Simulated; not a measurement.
# NaTiPt3: what a guessed cell relaxes into, part 2 of 3

Where does this trial cell of NaTiPt3 go when cell and atoms are let free?

DFT PBE, scalar-relativistic, plane waves, PAW.

## Step 3: Rough relaxation on the coarse mesh

File input.yaml:

```yaml
crystal:
  lattice:
    - [4.68606014, 0.0, 0.0]
    - [-2.34303007, 4.05824712, 0.0]
    - [0.0, 0.0, 4.87179803]
  atoms:
    - { symbol: Na, position: [0.0, 0.0, 0.5] }
    - { symbol: Ti, position: [0.0, 0.0, 0.0] }
    - { symbol: Pt, position: [0.53808319, 0.0, 0.5] }
    - { symbol: Pt, position: [0.0, 0.53808319, 0.5] }
    - { symbol: Pt, position: [0.46191681, 0.46191681, 0.5] }
basis:
  ecutwfc: 420
kpoints:
  mp_grid: { grid: [6, 6, 4] }
hamiltonian:
  xc: pbe
scf:
  occupations: { method: gaussian, width: 0.1 }
  lower_state_search: "off"
output:
  forces: true
  stress: true
  eigenvalues: true
relax:
  adjacent_minimum: "off"
  f_tol: 0.04
  max_steps: 70
  cell: { stress_tol: 0.4 }
```

Command:

```console
dft run input.yaml --threads 1 --pin off --max-ram 2560MiB --backend cpu --events-out ev --progress --plain --runs-dir out
```

The log of the run:

```text
Warning: RAYON_NUM_THREADS=1 ignored (pool sized by the plan → 1); use --threads N
Engine: dft, aarch64-unknown-linux-gnu
Pseudopotentials: kind: paw
Pseudopotential: Na, paw, valence charge 9, recommended cutoff 420 eV (normal), Na.paw
Pseudopotential: Ti, paw, valence charge 12, recommended cutoff 420 eV (normal), Ti.paw
Pseudopotential: Pt, paw, valence charge 18, recommended cutoff 420 eV (normal), Pt.paw
Functional definition: PBE
  parameter kappa = 0.804
  parameter beta = 0.06672455060314922
  exchange = pbe_x(kappa = kappa, mu = beta*pi^2/3)
  correlation = pbe_c(beta = beta)
Crystal: 5 atoms, lattice volume = 92.648 Å³
Basis set: ecut = 420 eV, 1835 PW (Γ), exchange–correlation on 64×64×72 points (8 copies of the dense FFT grid, shifted against one another)
Bands: 45, of which v1, the nominal top of the filled ones, is band 38 counted from 1 (37 counted from 0)
Symmetry: 12 space group operations
Space group: P-62m (ITA 189), of the structure as read, at distance tolerance 4.5e-5 Å
k-points: 21 of 144 (time reversal used)
Non-local potential: Na, projectors of the file, l = 0: 3, l = 1: 2, l = 2: 1
Non-local potential: Ti, projectors of the file, l = 0: 3, l = 1: 2, l = 2: 3, l = 3: 1
Non-local potential: Pt, projectors of the file, l = 0: 3, l = 1: 2, l = 2: 2, l = 3: 1
PAW form: soft (Blöchl's): semilocal exchange-correlation on the pseudo side does not see the compensation charge
PAW one-centre angular grid: Na, 110 points (default); XC on 64 Gauss nodes
PAW one-centre angular grid: Ti, 590 points (default); XC on 64 Gauss nodes
PAW one-centre angular grid: Pt, 590 points (default); XC on 64 Gauss nodes
Initial density: superposition of atomic densities (neutral atoms: chi_scale 0, normalization atom), corrected by the library's trained network
Initial wavefunctions: pseudopotential atomic-orbital guess
Functional: x = pbe(κ = 0.804, μ = 0.2195149727645171), c = pbe(β = 0.06672455060314922)
SCF iter   1: F=—  HF=-41544.735124 eV  |F-HF|=—  |Δ(HF+E_count)|=         —  Δρ=4.99e-2  dr2=3.90e0  ethr=1.77e-3  ⟨swp⟩=6.0  Hψ=3309  notcnv=0
preconditioner: auto → LDOS  [metal: Δε(μ)=0.022 eV  Ē_g=8.132 eV  σ=0.100 eV  W_gap=0.12  n_scr=22 (ndim 8)  ℏωp=24.7 eV  f_vac=0.099  D(μ)=9.51/eV (n_scr^D=144)  β→1.0]
SCF iter   2: F=—  HF=-41544.684359 eV  |F-HF|=—  |Δ(HF+E_count)|=   5.08e-2  Δρ=3.86e-2  dr2=9.70e-1  ethr=1.77e-3  ⟨swp⟩=2.0  Hψ=1753  notcnv=0  defer=21
SCF iter   3: F=—  HF=-41544.554577 eV  |F-HF|=—  |Δ(HF+E_count)|=   1.30e-1  Δρ=1.58e-2  dr2=4.98e-1  ethr=1.29e-3  ⟨swp⟩=2.0  Hψ=1030  notcnv=0  defer=21
SCF iter   4: F=—  HF=-41544.543183 eV  |F-HF|=—  |Δ(HF+E_count)|=   1.14e-2  Δρ=8.84e-3  dr2=1.64e-1  ethr=6.64e-4  ⟨swp⟩=1.1  Hψ=970  notcnv=0  defer=19
SCF iter   5: F=—  HF=-41544.538677 eV  |F-HF|=—  |Δ(HF+E_count)|=   4.51e-3  Δρ=4.57e-3  dr2=3.84e-2  ethr=2.18e-4  ⟨swp⟩=1.0  Hψ=936  notcnv=0  defer=18
SCF iter   6: F=—  HF=-41544.536630 eV  |F-HF|=—  |Δ(HF+E_count)|=   2.05e-3  Δρ=1.32e-3  dr2=1.81e-3  ethr=5.12e-5  ⟨swp⟩=1.1  Hψ=938  notcnv=0  defer=18
SCF iter   7: F=—  HF=-41544.537137 eV  |F-HF|=—  |Δ(HF+E_count)|=   5.07e-4  Δρ=8.23e-4  dr2=7.27e-4  ethr=2.42e-6  ⟨swp⟩=2.0  Hψ=1433  notcnv=0  defer=17
SCF iter   8: F=—  HF=-41544.537143 eV  |F-HF|=—  |Δ(HF+E_count)|=   6.69e-6  Δρ=2.50e-4  dr2=9.86e-5  ethr=9.70e-7  ⟨swp⟩=2.0  Hψ=1292  notcnv=0  defer=17
SCF iter   9: F=—  HF=-41544.537163 eV  |F-HF|=—  |Δ(HF+E_count)|=   1.92e-5  Δρ=4.02e-5  dr2=1.70e-6  ethr=1.31e-7  ⟨swp⟩=2.0  Hψ=1234  notcnv=0  defer=17
SCF iter  10: F=—  HF=-41544.537163 eV  |F-HF|=—  |Δ(HF+E_count)|=   5.71e-7  Δρ=2.43e-5  dr2=1.09e-6  ethr=2.27e-9  ⟨swp⟩=2.0  Hψ=1465  notcnv=0  defer=17
SCF iter  11: F=-41544.537163 eV  HF=-41544.537163 eV  |F-HF|=5.16e-9  |Δ(HF+E_count)|=   3.02e-8  Δρ=6.40e-6  dr2=2.65e-8  ethr=1.33e-10  ⟨swp⟩=6.7  Hψ=3757  notcnv=0
SCF 1 converged in 11 iterations: F = -41544.537163 eV  dr2 = 2.65e-8
relax step   1: F+E_penalty+E_count = -41544.53716322 eV  Δ(F+E_penalty+E_count) = +0.000e0 eV  max|allowed force component| = 1.424e0 eV/Å  Δτ_max = 0.0000 Å  P = +52.386 GPa  Ω = 92.648 Å³  (11 SCF iters, dr2 threshold 1.00e-7 eV, accepted)
Crystal: 5 atoms, lattice volume = 101.767 Å³
Basis set: ecut = 420 eV, 2027 PW (Γ), exchange–correlation on 64×64×72 points (8 copies of the dense FFT grid, shifted against one another)
Initial density: handed on by an earlier stage of this run
Initial wavefunctions: those handed on with the density
SCF iter   1: F=—  HF=-41548.003781 eV  |F-HF|=—  |Δ(HF+E_count)|=         —  Δρ=3.62e-2  dr2=3.36e0  ethr=3.10e-3  ⟨swp⟩=5.5  Hψ=3213  notcnv=0
preconditioner: auto → LDOS  [metal: Δε(μ)=0.019 eV  Ē_g=7.764 eV  σ=0.100 eV  W_gap=0.10  n_scr=28 (ndim 8)  ℏωp=23.6 eV  f_vac=0.111  D(μ)=8.52/eV (n_scr^D=84)  β→1.0]
SCF iter   2: F=—  HF=-41547.840138 eV  |F-HF|=—  |Δ(HF+E_count)|=   1.64e-1  Δρ=1.06e-2  dr2=6.83e-2  ethr=3.10e-3  ⟨swp⟩=1.4  Hψ=1125  notcnv=0  defer=7
SCF iter   3: F=—  HF=-41547.842139 eV  |F-HF|=—  |Δ(HF+E_count)|=   2.00e-3  Δρ=1.33e-2  dr2=8.74e-2  ethr=9.11e-5  ⟨swp⟩=2.0  Hψ=1777  notcnv=0  defer=19
SCF iter   4: F=—  HF=-41547.825847 eV  |F-HF|=—  |Δ(HF+E_count)|=   1.63e-2  Δρ=4.28e-3  dr2=1.49e-2  ethr=9.11e-5  ⟨swp⟩=2.0  Hψ=1707  notcnv=0  defer=19
SCF iter   5: F=—  HF=-41547.824028 eV  |F-HF|=—  |Δ(HF+E_count)|=   1.82e-3  Δρ=1.10e-3  dr2=1.56e-3  ethr=1.99e-5  ⟨swp⟩=1.0  Hψ=936  notcnv=0  defer=19
SCF iter   6: F=—  HF=-41547.823872 eV  |F-HF|=—  |Δ(HF+E_count)|=   1.56e-4  Δρ=3.55e-4  dr2=1.20e-4  ethr=2.08e-6  ⟨swp⟩=2.0  Hψ=1348  notcnv=0  defer=19
SCF iter   7: F=—  HF=-41547.823845 eV  |F-HF|=—  |Δ(HF+E_count)|=   2.70e-5  Δρ=2.02e-4  dr2=5.91e-5  ethr=1.60e-7  ⟨swp⟩=2.0  Hψ=1444  notcnv=0  defer=19
SCF iter   8: F=—  HF=-41547.823846 eV  |F-HF|=—  |Δ(HF+E_count)|=   1.55e-6  Δρ=5.07e-5  dr2=3.58e-6  ethr=7.87e-8  ⟨swp⟩=2.0  Hψ=1252  notcnv=0  defer=19
SCF iter   9: F=—  HF=-41547.823847 eV  |F-HF|=—  |Δ(HF+E_count)|=   9.00e-7  Δρ=2.03e-5  dr2=5.46e-7  ethr=4.78e-9  ⟨swp⟩=2.0  Hψ=1440  notcnv=0  defer=19
SCF iter  10: F=-41547.823847 eV  HF=-41547.823847 eV  |F-HF|=1.14e-9  |Δ(HF+E_count)|=   3.49e-8  Δρ=5.21e-6  dr2=3.01e-8  ethr=6.67e-10  ⟨swp⟩=7.6  Hψ=3328  notcnv=0
SCF 2 converged in 10 iterations: F = -41547.823847 eV  dr2 = 3.01e-8
relax step   2: F+E_penalty+E_count = -41547.82384736 eV  Δ(F+E_penalty+E_count) = -3.287e0 eV  max|allowed force component| = 1.242e0 eV/Å  Δτ_max = 0.0110 Å  P = +23.181 GPa  Ω = 101.767 Å³  energy of the carried Pulay correction = -3.264e-3 eV  (10 SCF iters, dr2 threshold 5.00e-7 eV, accepted)
Crystal: 5 atoms, lattice volume = 108.719 Å³
Basis set: ecut = 420 eV, 2097 PW (Γ), exchange–correlation on 64×64×72 points (8 copies of the dense FFT grid, shifted against one another)
iter 1 solved again at ethr=2.06e-3 eV; its pass at ethr=3.10e-3 eV (dr2=1.54e0 eV) is discarded
SCF iter   1: F=—  HF=-41549.327248 eV  |F-HF|=—  |Δ(HF+E_count)|=         —  Δρ=2.56e-2  dr2=1.55e0  ethr=2.06e-3  ⟨swp⟩=1.0  Hψ=4243  notcnv=0
preconditioner: auto → LDOS  [metal: Δε(μ)=0.014 eV  Ē_g=7.213 eV  σ=0.100 eV  W_gap=0.08  n_scr=26 (ndim 8)  ℏωp=22.8 eV  f_vac=0.117  D(μ)=9.35/eV (n_scr^D=108)  β→1.0]
SCF iter   2: F=—  HF=-41549.253741 eV  |F-HF|=—  |Δ(HF+E_count)|=   7.35e-2  Δρ=5.82e-3  dr2=4.30e-2  ethr=2.06e-3  ⟨swp⟩=1.6  Hψ=964  notcnv=0
SCF iter   3: F=—  HF=-41549.249337 eV  |F-HF|=—  |Δ(HF+E_count)|=   4.40e-3  Δρ=4.92e-3  dr2=2.17e-2  ethr=5.74e-5  ⟨swp⟩=2.7  Hψ=1834  notcnv=0
SCF iter   4: F=—  HF=-41549.246967 eV  |F-HF|=—  |Δ(HF+E_count)|=   2.37e-3  Δρ=2.65e-3  dr2=4.32e-3  ethr=2.89e-5  ⟨swp⟩=2.8  Hψ=1657  notcnv=0
SCF iter   5: F=—  HF=-41549.246094 eV  |F-HF|=—  |Δ(HF+E_count)|=   8.73e-4  Δρ=6.13e-4  dr2=5.75e-4  ethr=5.76e-6  ⟨swp⟩=1.4  Hψ=978  notcnv=0
SCF iter   6: F=—  HF=-41549.246087 eV  |F-HF|=—  |Δ(HF+E_count)|=   7.06e-6  Δρ=2.46e-4  dr2=8.46e-5  ethr=7.67e-7  ⟨swp⟩=2.0  Hψ=1115  notcnv=0
SCF iter   7: F=—  HF=-41549.245890 eV  |F-HF|=—  |Δ(HF+E_count)|=   1.97e-4  Δρ=9.87e-5  dr2=1.23e-5  ethr=1.13e-7  ⟨swp⟩=2.0  Hψ=1347  notcnv=0
SCF iter   8: F=—  HF=-41549.245894 eV  |F-HF|=—  |Δ(HF+E_count)|=   3.74e-6  Δρ=3.96e-5  dr2=2.05e-6  ethr=1.64e-8  ⟨swp⟩=2.0  Hψ=1390  notcnv=0
SCF iter   9: F=—  HF=-41549.245894 eV  |F-HF|=—  |Δ(HF+E_count)|=   6.44e-7  Δρ=1.86e-5  dr2=5.08e-7  ethr=6.67e-10  ⟨swp⟩=5.7  Hψ=3828  notcnv=0
SCF iter  10: F=-41549.245894 eV  HF=-41549.245894 eV  |F-HF|=4.22e-10  |Δ(HF+E_count)|=   2.26e-8  Δρ=4.31e-6  dr2=1.72e-8  ethr=6.67e-10  ⟨swp⟩=4.2  Hψ=2799  notcnv=0
SCF 3 converged in 10 iterations: F = -41549.245894 eV  dr2 = 1.72e-8
relax step   3: F+E_penalty+E_count = -41549.24589441 eV  Δ(F+E_penalty+E_count) = -1.422e0 eV  max|allowed force component| = 6.379e-1 eV/Å  Δτ_max = 0.0535 Å  P = +7.333 GPa  Ω = 108.719 Å³  energy of the carried Pulay correction = -5.556e-3 eV  (10 SCF iters, dr2 threshold 5.00e-7 eV, accepted)
[... 13 lines left out ...]
relax step   4: F+E_penalty+E_count = -41549.50436476 eV  Δ(F+E_penalty+E_count) = -2.585e-1 eV  max|allowed force component| = 2.980e-1 eV/Å  Δτ_max = 0.0501 Å  P = +1.669 GPa  Ω = 112.280 Å³  energy of the carried Pulay correction = -6.670e-3 eV  (8 SCF iters, dr2 threshold 5.00e-7 eV, accepted)
[... 13 lines left out ...]
relax step   5: F+E_penalty+E_count = -41549.54453398 eV  Δ(F+E_penalty+E_count) = -4.017e-2 eV  max|allowed force component| = 4.918e-3 eV/Å  Δτ_max = 0.0627 Å  P = +0.037 GPa  Ω = 113.744 Å³  energy of the carried Pulay correction = -7.116e-3 eV  (8 SCF iters, dr2 threshold 5.00e-7 eV, accepted)
[... 15 lines left out ...]
relax step   6: F+E_penalty+E_count = -41549.57164243 eV  Δ(F+E_penalty+E_count) = -2.711e-2 eV  max|allowed force component| = 4.874e-3 eV/Å  Δτ_max = 0.0000 Å  P = +0.549 GPa  Ω = 113.744 Å³  stress off target by 6.18e-1 GPa  SCF on the basis re-selected at this cell (its energy is not comparable with the rows above)  (10 SCF iters)
[... 13 lines left out ...]
relax step   7: F+E_penalty+E_count = -41549.57297041 eV  Δ(F+E_penalty+E_count) = -1.328e-3 eV  max|allowed force component| = 9.063e-4 eV/Å  Δτ_max = 0.0009 Å  P = +0.131 GPa  Ω = 114.471 Å³  energy of the carried Pulay correction = -1.621e-4 eV  (7 SCF iters, dr2 threshold 5.00e-7 eV, accepted)
iter 1 solved again at ethr=1.15e-7 eV; its pass at ethr=3.10e-3 eV (dr2=8.61e-5 eV) is discarded
SCF iter   1: F=—  HF=-41549.572951 eV  |F-HF|=—  |Δ(HF+E_count)|=         —  Δρ=9.31e-5  dr2=1.20e-6  ethr=1.15e-7  ⟨swp⟩=3.7  Hψ=5591  notcnv=0
preconditioner: auto → LDOS  [metal: Δε(μ)=0.017 eV  Ē_g=3.686 eV  σ=0.100 eV  W_gap=0.09  n_scr=26 (ndim 8)  ℏωp=20.5 eV  f_vac=0.113  D(μ)=11.84/eV (n_scr^D=150)  β→1.0]
SCF iter   2: F=—  HF=-41549.573112 eV  |F-HF|=—  |Δ(HF+E_count)|=   1.61e-4  Δρ=6.43e-5  dr2=2.11e-6  ethr=1.61e-9  ⟨swp⟩=2.0  Hψ=1696  notcnv=0
SCF iter   3: F=—  HF=-41549.573112 eV  |F-HF|=—  |Δ(HF+E_count)|=   1.52e-7  Δρ=1.77e-5  dr2=3.24e-7  ethr=1.61e-9  ⟨swp⟩=2.0  Hψ=1534  notcnv=0
SCF iter   4: F=—  HF=-41549.573112 eV  |F-HF|=—  |Δ(HF+E_count)|=   2.74e-8  Δρ=1.20e-5  dr2=1.60e-7  ethr=4.32e-10  ⟨swp⟩=1.0  Hψ=945  notcnv=0
SCF iter   5: F=—  HF=-41549.573112 eV  |F-HF|=—  |Δ(HF+E_count)|=   4.15e-8  Δρ=5.75e-6  dr2=4.89e-8  ethr=2.14e-10  ⟨swp⟩=1.7  Hψ=997  notcnv=0
SCF iter   6: F=—  HF=-41549.573112 eV  |F-HF|=—  |Δ(HF+E_count)|=   5.48e-9  Δρ=2.93e-6  dr2=8.16e-9  ethr=6.52e-11  ⟨swp⟩=2.2  Hψ=1402  notcnv=0
SCF iter   7: F=-41549.573112 eV  HF=-41549.573112 eV  |F-HF|=2.79e-9  |Δ(HF+E_count)|=   1.69e-9  Δρ=1.57e-6  dr2=1.93e-9  ethr=4.27e-12  ⟨swp⟩=4.0  Hψ=2955  notcnv=0
SCF 8 converged in 7 iterations: F = -41549.573112 eV  dr2 = 1.93e-9
relax step   8: F+E_penalty+E_count = -41549.57311159 eV  Δ(F+E_penalty+E_count) = -1.412e-4 eV  max|allowed force component| = 9.178e-4 eV/Å  Δτ_max = 0.0000 Å  P = +0.127 GPa  Ω = 114.471 Å³  stress off target by 1.77e-1 GPa  SCF on the basis re-selected at this cell (its energy is not comparable with the rows above)  (7 SCF iters)
basis re-selected at this cell: Δ(F+E_penalty+E_count) = -1.412e-4 eV, ΔP = -0.004 GPa vs the last step (what re-selecting the basis moved, of the pressure what is left beyond the Pulay correction that the steps carried, after the strain that the cell walked since its last selection, with what the two solves' SCF thresholds leave and, on support functions, any second-order correction that the steps lacked; it is no measure of the basis error at this ecutwfc). This SCF's stress stands 1.77e-1 GPa from its target on what of the cell is left free (relax.cell.stress_tol is 4.00e-1 GPa) and its largest allowed force component is 9.18e-4 eV/Å (relax.f_tol is 4.00e-2 eV/Å): within both
SCF converged after 7 iterations
Free energy (F): -41549.573112 eV
Harris-Foulkes:  -41549.573112 eV  (|F-HF|=2.79e-9)
Internal energy: -41549.513898 eV  (E = F + TS)
E sigma→0 (E₀):  -41549.543505 eV
Entropy (-TS):   -0.059213 eV (-11.843 meV/atom)
Fermi energy:    10.551066 eV
--- Per-component energies (eV) ---
  E_band       = -1381.395679
  E_kinetic    = 2302.872421
  E_local      = -10535.329169  (includes V_loc(G=0)·N_el)
  E_nonlocal   = 730.850285
  E_hartree    = 4137.306561
  E_xc         = -916.846420
  E_vxc        = -1073.469943  (∫ρ·V_xc dr)
  E_paw        = -29675.457345  (= ΣΔE_a)
  E_vpaw       = -1080.933210  (= ΣTr[D̂ρ^β])
  E_aug_tail   = 0.000710  (compensation charges beyond the density's cutoff)
  E_ewald      = -7592.910942
  E_smearing   = -0.059213  (= −TS)
  E_closure    = 0.000000  (closes the sum)
  Σ components = -41549.573112   (vs F -41549.573112, Δ=0.00e0)
--- Forces (eV/Å), atoms counted from 1 ---
  atom   1  Na     0.00000000     0.00000000     0.00000000
  atom   2  Ti    -0.00000000    -0.00000000     0.00000000
  atom   3  Pt    -0.00091783    -0.00000000     0.00000000
  atom   4  Pt     0.00045892    -0.00079487    -0.00000000
  atom   5  Pt     0.00045892     0.00079487    -0.00000000
  max |Σ_I F_I| component: 1.08e-19 eV/Å
--- Stress (GPa, compression-positive) ---
        0.101817       0.000000       0.000000
        0.000000       0.101817      -0.000000
        0.000000      -0.000000       0.177460
  P = ⅓ Tr σ = 0.1270 GPa (1.270 kbar)
--- Band table (eV; the first three rows and the last of 21) ---
  k-point 0: bands = ["-87.0691", "-87.0337", "-87.0337", "-47.5923", "-41.8010", "-41.5275", "-41.5275", "-41.2574", "-41.2228", "-41.2071", "-41.2071", "-41.0441", "-40.9819", "-40.9819", "-23.8776", "-23.8776", "-23.8222", "-13.4195", "-13.1255", "-13.1255", "3.4280", "5.3325", "5.6397", "5.6397", "6.6857", "7.3655", "7.3655", "7.4078", "9.0929", "9.0929", "9.5259", "9.5259", "9.9240", "10.3675", "10.3675", "10.6245", "11.0703", "11.0703", "11.1879", "11.1879", "12.2419", "12.2997", "12.5216", "12.5216", "12.9012"]
  k-point 1: bands = ["-87.0691", "-87.0337", "-87.0337", "-47.5918", "-41.8010", "-41.5275", "-41.5275", "-41.2593", "-41.2228", "-41.2071", "-41.2071", "-41.0442", "-40.9820", "-40.9820", "-23.8775", "-23.8775", "-23.8079", "-13.4542", "-13.1266", "-13.1266", "3.5196", "5.4707", "5.6527", "5.6527", "6.6325", "7.3980", "7.3980", "7.6421", "9.3335", "9.3335", "9.5371", "9.5371", "9.9150", "10.3005", "10.3005", "10.3854", "10.5645", "10.5645", "10.7060", "10.9573", "10.9573", "12.2420", "13.1360", "13.5912", "13.5912"]
  k-point 2: bands = ["-87.0691", "-87.0337", "-87.0337", "-47.5913", "-41.8010", "-41.5275", "-41.5275", "-41.2611", "-41.2228", "-41.2071", "-41.2071", "-41.0443", "-40.9820", "-40.9820", "-23.8773", "-23.8773", "-23.7935", "-13.4889", "-13.1277", "-13.1277", "3.6083", "5.6428", "5.6654", "5.6654", "6.5813", "7.4330", "7.4330", "8.4126", "8.6697", "9.5260", "9.5260", "9.7288", "9.7288", "9.9061", "10.0811", "10.0811", "10.4323", "10.4323", "10.5923", "10.5923", "10.7534", "12.2420", "13.3867", "14.8299", "14.8299"]
  k-point 20: bands = ["-87.0514", "-87.0514", "-87.0337", "-47.5913", "-41.5761", "-41.5761", "-41.4872", "-41.3074", "-41.3074", "-41.3031", "-41.2064", "-41.0132", "-41.0132", "-40.9821", "-23.8774", "-23.8774", "-23.7933", "-13.4898", "-13.1447", "-13.1447", "6.0444", "6.0444", "6.5849", "7.2001", "7.2604", "7.2604", "7.6077", "7.6077", "8.0335", "8.6935", "8.6935", "8.8701", "8.8701", "9.2570", "9.2570", "9.5588", "9.9548", "10.8064", "10.8064", "10.8381", "11.1794", "11.3237", "11.3237", "12.5281", "12.7816"]
--- Relaxed structure (6 steps of the walk, 6 accepted, 2 SCFs on fresh bases) ---
  F+E_penalty+E_count = -41549.57311159 eV   max|allowed force component| = 9.178e-4 eV/Å   (the final SCF, on the basis selected at the relaxed cell)
  cell:  # Å, volume = 114.4707 Å³
    - [5.268352532273595, 0.0, 0.0]
    - [-2.6341762661367976, 4.56252712904101, 0.0]
    - [0.0, 0.0, 4.762268416357082]
  atoms:
    - { symbol: Na, position: [4.491099935242949e-19, 6.946165581853293e-19, 0.5000000000000001] }
    - { symbol: Ti, position: [4.491099935242965e-19, 6.946165581853285e-19, 0.0] }
    - { symbol: Pt, position: [0.50004528269937, 6.94616558185329e-19, 0.5000000000000001] }
    - { symbol: Pt, position: [0.0, 0.50004528269937, 0.5000000000000001] }
    - { symbol: Pt, position: [0.4999547173006301, 0.4999547173006302, 0.5000000000000001] }
```

Wall time 70 s (1 thread of Arm Neoverse V2, shared host); peak memory 0.4 GiB.

The steps of the relaxation:

```csv
step,E - E(step 1) (eV/cell),largest force component (eV/Å),pressure (GPa),volume (Å³)
1,0.0000,1.4242,52.39,92.65
2,-3.2867,1.2423,23.18,101.77
3,-4.7087,0.6379,7.33,108.72
4,-4.9672,0.2980,1.67,112.28
5,-5.0074,0.0049,0.04,113.74
6,-5.0345,0.0049,0.55,113.74
7,-5.0358,0.0009,0.13,114.47
8,-5.0359,0.0009,0.13,114.47
```

Step 1 is the start. Steps 6, 8 each repeat the geometry before them on a plane-wave basis chosen anew, so the energy can jump there without any move.

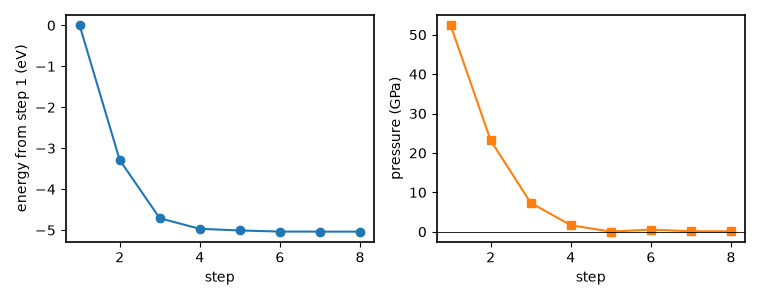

Energy and pressure along the relaxation.

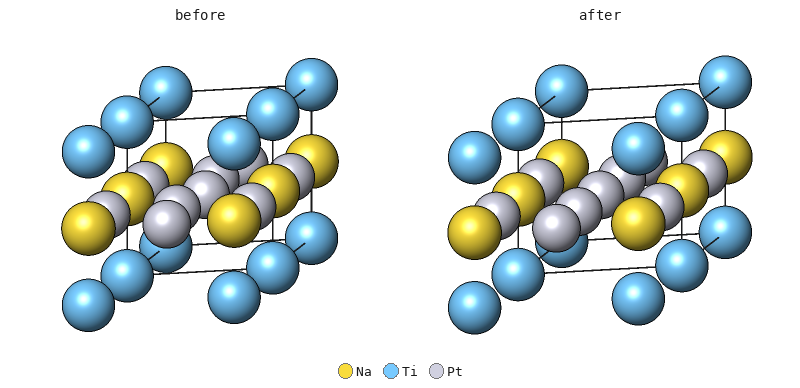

Before and after, at one scale.

|  | before | after | change |
| --- | --- | --- | --- |
| a (Å) | 4.686 | 5.268 | +12.4 % |
| b (Å) | 4.686 | 5.268 | +12.4 % |
| c (Å) | 4.872 | 4.762 | -2.2 % |
| volume (Å³/atom) | 18.53 | 22.89 | +23.6 % |
| shortest distance (Å) | 2.165 | 2.381 | +10.0 % |
| space group (0.01 Å) | P-62m | P6/mmm | changed |

(Part 2 of 3 ends here.)
